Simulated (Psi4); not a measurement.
**Run report: AlSi2H5O, single-point calculation (part 1 of 2)**

AlSi2H5O, computed with PBE0/def2-SVP, UKS, dispersion D4 (Psi4 1.11).

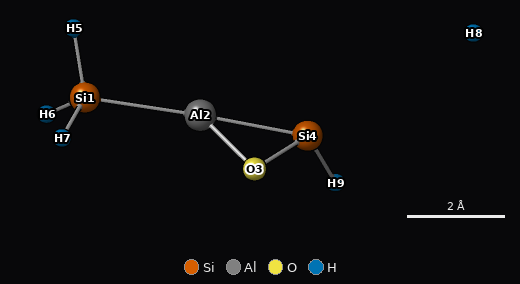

*The structure (ball-and-stick view, seen at a tilt; atoms are numbered from 1 in the order of the input). Sticks mark near contacts.*

Bond lengths as drawn: Al–O 1.74 Å, Al–Si 2.28 to 2.45 Å, H–Si 1.49 Å and O–Si 1.69 Å.

### Input file (job.inp)
```
memory 1600 MB

molecule m {
  Si    -0.502298     4.616935    -0.666892
  Al     0.025702     2.750935     0.830608
  O      1.543302     1.934535     1.102108
  Si     0.629202     1.022135     2.188708
  H     -1.613198     4.226535    -1.577092
  H     -0.949498     5.786235     0.138508
  H      0.677102     5.012635    -1.482392
  H      0.403300    -3.327600     1.187000
  H      1.079602     1.129835     3.604708
  symmetry c1
}

set {
  basis     def2-SVP
  reference uks
  guess_mix true
}

set reference uhf
set stability_analysis follow
set max_attempts 5
energy('scf')
set reference uks
set stability_analysis none
set guess read
set guess_mix false

result = energy('pbe0-d4')
```

Command:
```bash
psi4 -i job.inp -o job.out -n 1
```

### What the program printed
```
Psi4 1.11 release

   => Loading Basis Set <=

    Name: DEF2-SVP
    Role: ORBITAL
    Keyword: BASIS

         ---------------------------------------------------------
                                   SCF
                              UHF Reference
                        1 Threads,   1525 MiB Core
         ---------------------------------------------------------

  ==> Geometry <==

    Molecular point group: c1
    Full point group: C1

    Geometry (in Angstrom), charge = 0, multiplicity = 1:

       Center              X                  Y                   Z               Mass
    ------------   -----------------  -----------------  -----------------  -----------------
         SI          -0.776638290737     1.963664312662    -1.479633870035    27.976926534650
         AL          -0.248638290737     0.097664312662     0.017866129965    26.981538530000
         O            1.268961709263    -0.718735687338     0.289366129965    15.994914619570
         SI           0.354861709263    -1.631135687338     1.375966129965    27.976926534650
         H           -1.887538290737     1.573264312662    -2.389833870035     1.007825032230
         H           -1.223838290737     3.132964312662    -0.674233870035     1.007825032230
         H            0.402761709263     2.359364312662    -2.295133870035     1.007825032230
         H            0.128959709263    -5.980870687338     0.374258129965     1.007825032230
         H            0.805261709263    -1.523435687338     2.791966129965     1.007825032230

  Running in c1 symmetry.

  Rotational constants: A =      0.41388  B =      0.04092  C =      0.04019 [cm^-1]
  Rotational constants: A =  12407.68519  B =   1226.82157  C =   1204.85112 [MHz]
  Nuclear repulsion =  229.418654718808483

  Charge       = 0
  Multiplicity = 1
  Electrons    = 54
  Nalpha       = 27
  Nbeta        = 27

  ==> Algorithm <==

  SCF Algorithm Type is DF.
  DIIS enabled.
  MOM disabled.
  Fractional occupation disabled.
  Guess Type is SAD.
  Energy threshold   = 1.00e-06
  Density threshold  = 1.00e-06
  Integral threshold = 1.00e-12

  ==> Primary Basis <==

  Basis Set: DEF2-SVP
    Blend: DEF2-SVP
    Number of shells: 45
    Number of basis functions: 93
    Number of Cartesian functions: 97
    Spherical Harmonics?: true
    Max angular momentum: 2

   => Loading Basis Set <=

    Name: (DEF2-SVP AUX)
    Role: JKFIT
    Keyword: DF_BASIS_SCF

  ==> Integral Setup <==

  DFHelper Memory: AOs need 0.036 GiB; user supplied 1.118 GiB.
  SCF_SUBTYPE=INCORE selected. In-core MEM_DF algorithm will be used.
  Using in-core AOs.

  ==> MemDFJK: Density-Fitted J/K Matrices <==

    J tasked:                   Yes
    K tasked:                   Yes
    wK tasked:                   No
    Memory [MiB]:              1144
    Algorithm:                 Core
    Schwarz Cutoff:           1E-12
    Mask sparsity (%):      11.3308
    Fitting Condition:        1E-10

   => Auxiliary Basis Set <=

  Basis Set: (DEF2-SVP AUX)
    Blend: DEF2-UNIVERSAL-JKFIT
    Number of shells: 169
    Number of basis functions: 551
    Number of Cartesian functions: 658
    Spherical Harmonics?: true
    Max angular momentum: 4

  Minimum eigenvalue in the overlap matrix is 2.7370360833E-03.
  Reciprocal condition number of the overlap matrix is 6.2652729943E-04.
    Using symmetric orthogonalization.

  ==> Pre-Iterations <==

  SCF Guess: Superposition of Atomic Densities via on-the-fly atomic UHF (no occupation information).

   -------------------------
    Irrep   Nso     Nmo
   -------------------------
     A         93      93
   -------------------------
    Total      93      93
   -------------------------

  ==> Iterations <==

                           Total Energy        Delta E     RMS |[F,P]|

   @DF-UHF iter SAD:  -895.96761098595653   -8.95968e+02   0.00000e+00
  Mixing beta HOMO/LUMO orbitals (27,28)
   @DF-UHF iter   1:  -896.83382353878210   -8.66213e-01   5.77054e-03 DIIS/ADIIS
   @DF-UHF iter   2:  -896.91171464816955   -7.78911e-02   6.04143e-03 DIIS/ADIIS
   @DF-UHF iter   3:  -897.02328282967767   -1.11568e-01   5.29333e-03 DIIS/ADIIS
   @DF-UHF iter   4:  -897.12210771617140   -9.88249e-02   6.13014e-04 DIIS/ADIIS
   @DF-UHF iter   5:  -897.13128655957132   -9.17884e-03   2.40730e-04 DIIS/ADIIS
   @DF-UHF iter   6:  -897.13297829125736   -1.69173e-03   1.19130e-04 DIIS/ADIIS
   @DF-UHF iter   7:  -897.13350336555823   -5.25074e-04   5.80295e-05 DIIS
   @DF-UHF iter   8:  -897.13365497621703   -1.51611e-04   3.01573e-05 DIIS
   @DF-UHF iter   9:  -897.13369865663640   -4.36804e-05   1.74698e-05 DIIS
   @DF-UHF iter  10:  -897.13371736925342   -1.87126e-05   7.33827e-06 DIIS
   @DF-UHF iter  11:  -897.13372062331212   -3.25406e-06   4.10811e-06 DIIS
   @DF-UHF iter  12:  -897.13372171742685   -1.09411e-06   2.43702e-06 DIIS
   @DF-UHF iter  13:  -897.13372215698053   -4.39554e-07   1.54239e-06 DIIS
   @DF-UHF iter  14:  -897.13372237506417   -2.18084e-07   8.15756e-07 DIIS
  Energy and wave function converged.

    Wavefunction stable under totally symmetric rotations.
    Lowest totally symmetric eigenvalue: 0.050527
    Lowest UHF->UHF stability eigenvalues:
       A 0.050527

    Stability analysis over.

  ==> Post-Iterations <==

   @Spin Contamination Metric:   1.034395695E+00
   @S^2 Expected:                0.000000000E+00
   @S^2 Observed:                1.034395695E+00
   @S   Expected:                0.000000000E+00
   @S   Observed:                0.000000000E+00

    Orbital Energies [Eh]
    ---------------------

    Alpha Occupied:

       1A    -68.773915     2A    -68.763202     3A    -58.478887
       4A    -20.527111     5A     -6.143257     6A     -6.136903
       7A     -4.915936     8A     -4.257228     9A     -4.250262
      10A     -4.248049    11A     -4.247179    12A     -4.246712
      13A     -4.246570    14A     -3.232916    15A     -3.231950
      16A     -3.231366    17A     -1.272905    18A     -0.732693
      19A     -0.675220    20A     -0.590776    21A     -0.543795
      22A     -0.512337    23A     -0.496826    24A     -0.496304
      25A     -0.432994    26A     -0.351337    27A     -0.284377

    Alpha Virtual:

      28A      0.036306    29A      0.057437    30A      0.076624
      31A      0.100532    32A      0.168223    33A      0.170026
      34A      0.192434    35A      0.216123    36A      0.232183
      37A      0.252640    38A      0.312447    39A      0.353843
      40A      0.411972    41A      0.433013    42A      0.444528
      43A      0.468939    44A      0.469133    45A      0.490024
      46A      0.508744    47A      0.518629    48A      0.552548
      49A      0.559711    50A      0.618389    51A      0.651392
      52A      0.655445    53A      0.680591    54A      0.687218
      55A      0.719225    56A      0.734481    57A      0.741701
      58A      0.764935    59A      0.776050    60A      0.794494
      61A      0.825150    62A      0.857919    63A      0.946698
      64A      0.996418    65A      1.093642    66A      1.134190
      67A      1.149873    68A      1.160177    69A      1.226565
      70A      1.371778    71A      1.394384    72A      1.515475
      73A      1.623019    74A      1.729656    75A      1.729721
      76A      1.730471    77A      1.735195    78A      1.747279
      79A      1.756551    80A      1.841623    81A      1.900946
      82A      1.914840    83A      1.986594    84A      1.988805
      85A      2.258527    86A      2.390556    87A      2.465208
      88A      2.469859    89A      3.073222    90A      3.093294
      91A      3.113325    92A      3.390413    93A      3.512134

    Beta Occupied:

       1A    -68.769886     2A    -68.762886     3A    -58.477661
       4A    -20.521594     5A     -6.137007     6A     -6.136406
       7A     -4.913806     8A     -4.248165     9A     -4.247916
      10A     -4.246454    11A     -4.246408    12A     -4.246124
      13A     -4.240149    14A     -3.231977    15A     -3.230990
      16A     -3.227526    17A     -1.259095    18A     -0.730118
      19A     -0.646116    20A     -0.578381    21A     -0.522912
      22A     -0.496977    23A     -0.496134    24A     -0.495451
      25A     -0.474831    26A     -0.423260    27A     -0.319712

    Beta Virtual:

      28A      0.032170    29A      0.045143    30A      0.096651
      31A      0.105117    32A      0.174003    33A      0.180235
      34A      0.200753    35A      0.223976    36A      0.246079
      37A      0.259646    38A      0.330252    39A      0.369485
      40A      0.420938    41A      0.437290    42A      0.448198
      43A      0.471868    44A      0.478529    45A      0.495826
      46A      0.514739    47A      0.533195    48A      0.552293
      49A      0.570126    50A      0.620085    51A      0.630884
      52A      0.661987    53A      0.670995    54A      0.695314
      55A      0.708915    56A      0.727887    57A      0.737769
      58A      0.748613    59A      0.791584    60A      0.799210
      61A      0.830849    62A      0.873687    63A      0.957794
      64A      1.011564    65A      1.101791    66A      1.142514
      67A      1.150769    68A      1.164221    69A      1.231414
      70A      1.387981    71A      1.399847    72A      1.521990
      73A      1.598994    74A      1.599071    75A      1.600209
      76A      1.623130    77A      1.738477    78A      1.747677
      79A      1.757449    80A      1.849873    81A      1.908361
      82A      1.917337    83A      1.987038    84A      1.989003
      85A      2.258770    86A      2.397489    87A      2.465203
      88A      2.470394    89A      3.086739    90A      3.105741
      91A      3.117175    92A      3.402897    93A      3.516859

    Final Occupation by Irrep:
              A
    DOCC [    27 ]
    SOCC [     0 ]
    NA   [    27 ]
    NB   [    27 ]

  @DF-UHF Final Energy:  -897.13372237506417

   => Energetics <=

    Nuclear Repulsion Energy =            229.4186547188084830
    One-Electron Energy =               -1702.4558375843528211
    Two-Electron Energy =                 575.9034604904801427
    Total Energy =                       -897.1337223750641670

  UHF NO Occupations:
  HONO-2 :   25  A 1.9987547
  HONO-1 :   26  A 1.9836826
  HONO-0 :   27  A 1.0455488
  LUNO+0 :   28  A 0.9544512
  LUNO+1 :   29  A 0.0163174
  LUNO+2 :   30  A 0.0012453
  LUNO+3 :   31  A 0.0004634

Computation Completed

Properties will be evaluated at   0.000000,   0.000000,   0.000000 [a0]

Properties computed using the SCF density matrix

 Multipole Moments:

 ------------------------------------------------------------------------------------
     Multipole            Electronic (a.u.)      Nuclear  (a.u.)        Total (a.u.)
 ------------------------------------------------------------------------------------

 L = 1.  Multiply by 2.5417464519 to convert [e a0] to [Debye]
 Dipole X            :          0.7092372           -1.4359456           -0.7267084
 Dipole Y            :          0.8770984           -0.4980602            0.3790382
 Dipole Z            :          1.9049731           -2.0732884           -0.1683154
 Magnitude           :                                                    0.8367228

 ------------------------------------------------------------------------------------

	total time  =          6 seconds =       0.10 minutes

   => Loading Basis Set <=

    Name: DEF2-SVP
    Role: ORBITAL
    Keyword: BASIS

   => PBE0-D4(BJ,EEQ)ATM: Empirical Dispersion <=

        a1 =       0.400856
        a2 =       5.029288
       alp =      16.000000
        s6 =       1.000000
        s8 =       1.200655
        s9 =       1.000000
        ga =       3.000000
        gc =       2.000000
        wf =       6.000000

         ---------------------------------------------------------
                                   SCF
                              UKS Reference
                        1 Threads,   1525 MiB Core
         ---------------------------------------------------------

  ==> Geometry <==

    Molecular point group: c1
    Full point group: C1

    Geometry (in Angstrom), charge = 0, multiplicity = 1:
```

The Psi4 run behind this (9 atoms in its input) took 19 s of wall time on one thread of AMD EPYC 7R43 (Zen 3). The host was shared with other jobs.
